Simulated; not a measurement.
A series of calculations on SiNH5O

## 1. Relaxation

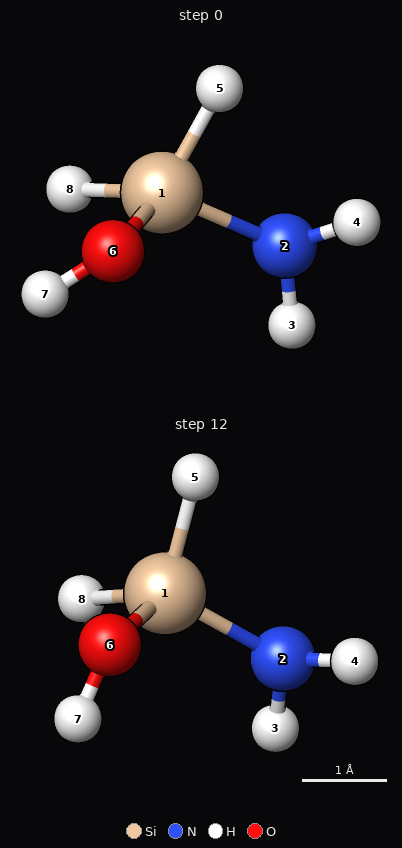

The structure of SiNH5O before (top) and after (bottom) a relaxation, at one scale.

The picture is a ball-and-stick view, seen at a tilt.

The run was meant to prepare an end point of a later path (reaction) calculation, from a guessed geometry; whether the relaxed structure still is that end point isn't judged here.

Computed with RKS revPBE-D4/def2-SVP.

Input file:
```yaml
crystal:
  periodic: [false, false, false]
  atoms:
    - { symbol: Si, position_ang: [0.260354, -0.020748, 0.051657] }
    - { symbol: "N", position_ang: [0.801911, -0.176695, 1.733242] }
    - { symbol: H, position_ang: [0.161664, -0.216598, 2.532283] }
    - { symbol: H, position_ang: [1.620921, 0.386765, 1.972009] }
    - { symbol: H, position_ang: [1.650597, 0.074605, -0.387423] }
    - { symbol: O, position_ang: [-0.609351, 1.347638, -0.423695] }
    - { symbol: H, position_ang: [-1.550102, 1.17615, -0.601454] }
    - { symbol: H, position_ang: [-0.515094, -1.251517, -0.345619] }
basis:
  gaussian: { orbitals: def2-SVP }
hamiltonian:
  xc: revpbe
  dispersion: d4
relax:
  f_tol: 0.03
  max_steps: 50
```

Launched with:
```bash
dft run input.yaml --threads 1 --pin off --max-ram 2048MiB --backend cpu --events-out ev --progress --plain --runs-dir out
```

Summarise the run.

The energy falls by 20.5 kJ/mol in 10 accepted moves (12 points after the start). The largest force component goes from 1.3 to 0.0073 eV/Å. The line search rejected the trial steps at points 5, 8 of the run, counted from 0. The forces were under the threshold at step 9 (counted from 0), but the run went on from there. H7 moves most after the best rigid fit: 0.44 Å. By element the largest moves are H 0.44 Å, O 0.19 Å, Si 0.11 Å, N 0.10 Å. Near-neighbour distances that change, for instance: Si1–H5 1.461 → 1.497 Å, Si1–N2 1.774 → 1.740 Å, Si1–O6 1.690 → 1.694 Å. Bond angles that change, for instance: N2–Si1–H5 90.0° → 108.4°, H5–Si1–O6 110.6° → 102.7°, Si1–N2–H4 114.7° → 120.4°. Among other motions, groups turn about Si1–O6 by about 35°, Si1–N2 by about 20°.

## 2. Relaxation

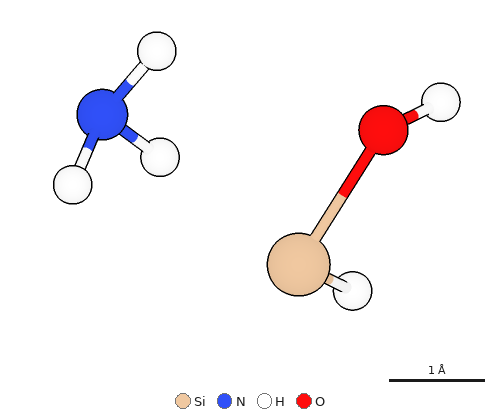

This is the input geometry for a relaxation of SiNH$_{5}$O. A ball-and-stick model, seen at a tilt.

The run was meant to prepare an end point of a later path (reaction) calculation, from a guessed geometry; whether the relaxed structure still is that end point isn't judged here.

Computed with RKS revPBE-D4/def2-SVP.

Input file:
```yaml
crystal:
  periodic: [false, false, false]
  atoms:
    - { symbol: Si, position_ang: [0.094972, -0.065064, -0.908742] }
    - { symbol: "N", position_ang: [1.37996, -0.071617, 1.815508] }
    - { symbol: H, position_ang: [0.602112, -0.748062, 1.851969] }
    - { symbol: H, position_ang: [0.980937, 0.865242, 1.658601] }
    - { symbol: H, position_ang: [1.959207, -0.29899, 0.977959] }
    - { symbol: O, position_ang: [-0.724215, 1.39638, -0.570388] }
    - { symbol: H, position_ang: [-1.556977, 1.297925, -0.071666] }
    - { symbol: H, position_ang: [-0.915096, -1.056214, -0.22224] }
basis:
  gaussian: { orbitals: def2-SVP }
hamiltonian:
  xc: revpbe
  dispersion: d4
relax:
  f_tol: 0.03
  max_steps: 50
output:
  orbitals: {}
```

Command:
```bash
dft run input.yaml --threads 1 --pin off --max-ram 2048MiB --backend cpu --events-out ev --progress --plain --runs-dir out
```

### What does the optimiser find from here?

The energy falls by 0.607 eV in 17 accepted moves (18 points after the start). Largest force component: 0.67 eV/Å at the start, 0.018 eV/Å at the end. The line search rejected the trial step at point 13 of the run, counted from 0. N2 moves most after the best rigid fit: 0.68 Å. By element the largest moves are N 0.68 Å, H 0.34 Å, Si 0.20 Å, O 0.18 Å. Among the contacts that change: Si1–N2 3.012 → 2.175 Å, Si1–O6 1.709 → 1.743 Å, N2–H5 1.043 → 1.029 Å.

Final geometry:

```xyz
8

Si    0.1407   -0.1715   -0.7479
N     1.0557   -0.1123    1.2242
H     0.7983   -0.8671    1.8757
H     0.7184    0.7839    1.6077
H     2.0827   -0.0636    1.1835
O    -0.5608    1.4041   -0.4981
H    -1.4226    1.3751   -0.0454
H    -0.9915   -1.0290   -0.0688
```

The end point in the same view:

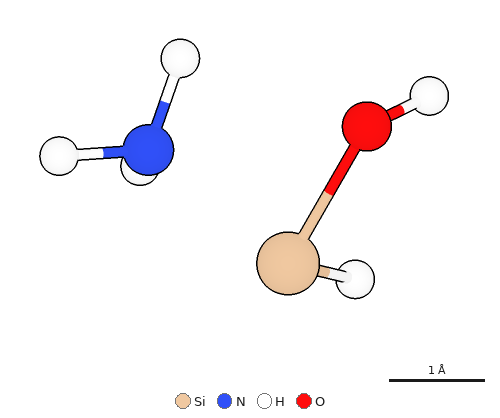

Limits of the set-up: the start holds two separate molecules, 2.6 Å apart at their closest, whose relative position is a soft coordinate.

## 3. Path

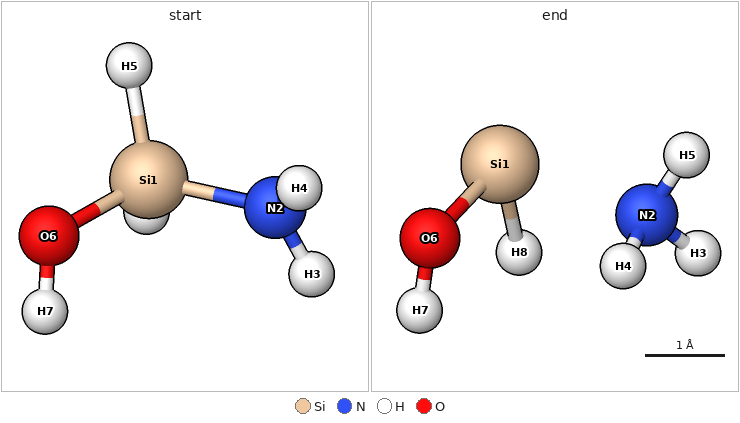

The two relaxed end points of a path for SiNH5O. Style: ball-and-stick. Shown at a tilt.

All numbers below come from RKS revPBE-D4/def2-SVP.

Set-up: 5 movable images; climbing image; force threshold 0.05 eV/Å; iteration limit 60.

Start:
```xyz
8

Si    0.3567   -0.0660    0.0240
N     0.7551   -0.0988    1.7178
H     0.0694   -0.4267    2.4019
H     1.3479    0.6292    2.1250
H     1.6299   -0.0062   -0.7605
O    -0.5024    1.2743   -0.5549
H    -1.4119    1.3491   -0.2160
H    -0.4239   -1.3354   -0.2064
```

End:
```xyz
8

Si    0.0483   -0.2875   -0.7030
N     1.0906   -0.0735    1.1939
H     0.8600   -0.7585    1.9274
H     0.7982    0.8627    1.5129
H     2.1136   -0.0568    1.0844
O    -0.6017    1.3228   -0.5569
H    -1.4327    1.3587   -0.0503
H    -1.0554   -1.0483    0.1225
```

Predict the minimum-energy path and its barrier.

Answer. The highest point, image 3, lies 270.6 kJ/mol above the start and 131.9 kJ/mol above the end; the end is at +138.7 kJ/mol relative to the start. A hydrogen atom shifts from one atom to another. Breaking: Si1–H5 (1.50 → 1.66 at the top → 2.74 Å). Forming: N2–H5 (2.63 → 1.39 at the top → 1.03 Å). The band is converged. At the top, the vibrational analysis gives one imaginary mode (1355i cm⁻¹), as a transition state must have.

Energies of the converged images:

| image | path (Å) | E (kJ/mol) |
| --- | --- | --- |
| 0 | 0.00 | 0.0 |
| 1 | 0.56 | 23.8 |
| 2 | 1.11 | 148.5 |
| 3 | 1.67 | 270.6 |
| 4 | 2.41 | 156.5 |
| 5 | 3.15 | 139.4 |
| 6 | 3.89 | 138.7 |

The geometry at the top of the path:

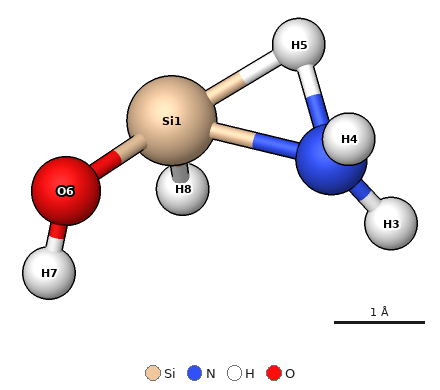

Wall-clock times: revPBE-D4/def2-SVP relaxation (2 runs, 8 atoms), 14 to 24 s each; revPBE-D4/def2-SVP vibrational analysis, 32 s; revPBE-D4/def2-SVP path search (8 atoms), 1.8 min. They ran on one thread of Intel Xeon Platinum 8488C (Sapphire Rapids). Each time covers all that its run computed. The hosts were shared, and the program was a development build.
